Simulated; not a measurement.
# H-GeGe-H chair 3 layers, AA: dipole of the cell against applied field, fitted and tested on a withheld row

System: H-GeGe-H chair 3 layers, AA, 6 H and 6 Ge in the cell. Cell as run: a = 4.047, b = 4.047, c = 31.512 Å, angles 90.0, 90.0, 120.0°, 12 atoms. From the study “3-layer H-GeGe-H chair (AA) in a perpendicular field”.

Method: plane-wave DFT, PBE-D3(BJ), built-in PAW; response to a field along the normal, atoms held. The program's warnings: xc potential rough in thin density. Semilocal functionals give gaps that are too small, and excitons are not included. Spin-orbit coupling is left out.

Computed values, one withheld:

| applied field (V/Å) | dipole of the cell (e·Å) |
| --- | --- |
| -0.1 | -0.0871 |
| 0 | 0.0000 |
| 0.1 | ? |
| 0.2 | 0.1742 |
| 0.3 | 0.2613 |

Q: Fit the rows given and predict the dipole of the cell at applied field = 0.1 V/Å.

**Law.** In a weak field the induced dipole is proportional to the field, so the points should lie on a straight line whose intercept is the permanent dipole. In symbols, p = c0 + c1 F, with dipole of the cell in e·Å.

**Fit.** Least squares on 4 rows: the means are 0.1 for F and 0.0871 for the value; the sums about the means are Sxx = 0.1 and Sxy = 0.0871. So c1 = Sxy/Sxx = 0.871 and c0 = 0.0871 − c1 × 0.1 = 0.

| applied field (V/Å) | computed | fit | computed − fit |
| --- | --- | --- | --- |
| -0.1 | -0.0871 | -0.08710 | 0.00000 |
| 0 | 0.0000 | 0.00000 | 0.00000 |
| 0.2 | 0.1742 | 0.17420 | 0.00000 |
| 0.3 | 0.2613 | 0.26130 | 0.00000 |

The slope, 0.871 e Å²/V, is the response of the cell; times 14.40 eV Å it is a polarisability volume α of 12.5 Å³. Over the cell's area of 14.19 Å², 4πα/A = 11.1 Å, which in a slab model is d (1 − 1/ε).

**Prediction.** At applied field = 0.1 V/Å the law predicts 0.08710 e·Å. The computed value is 0.0871 e·Å, within one unit of its last digit of the prediction. The row lies between fitted rows, so this is an interpolation. The miss is of the size of the rounding of the printed values.

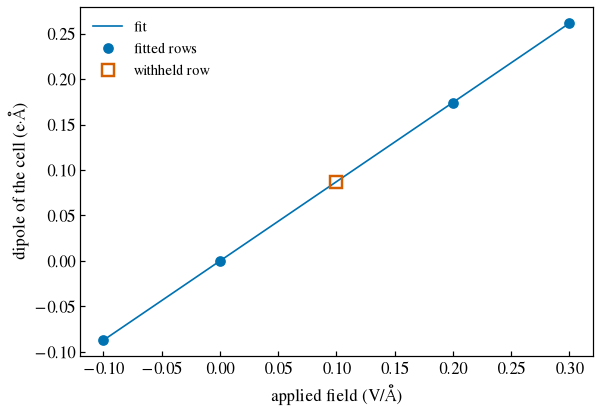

The rows, the fitted law and the withheld row.

Measured cost of this study's runs, whether or not they are used above (PBE-D3(BJ), GeH, 12 atoms, k-mesh 12×12×1, cutoff 420 eV), all on 4 threads of Intel Xeon at 2.50GHz (Skylake/Cascade Lake), shared host:

| run | runs | wall time |
| --- | --- | --- |
| SCF, bands and DOS | 1 | 45 s |
| SCF and bands | 4 | 49 to 54 s each |

[Hosts, paths, dates, database ids (printed as entryN), source tags and the programs' standing remarks are cut or masked in the printed files.]

[Maps of the electrostatic potential energy from the program leave out the sawtooth potential of an applied field or a dipole correction, so their vacuum need not be flat; planar profiles and work functions include it.]
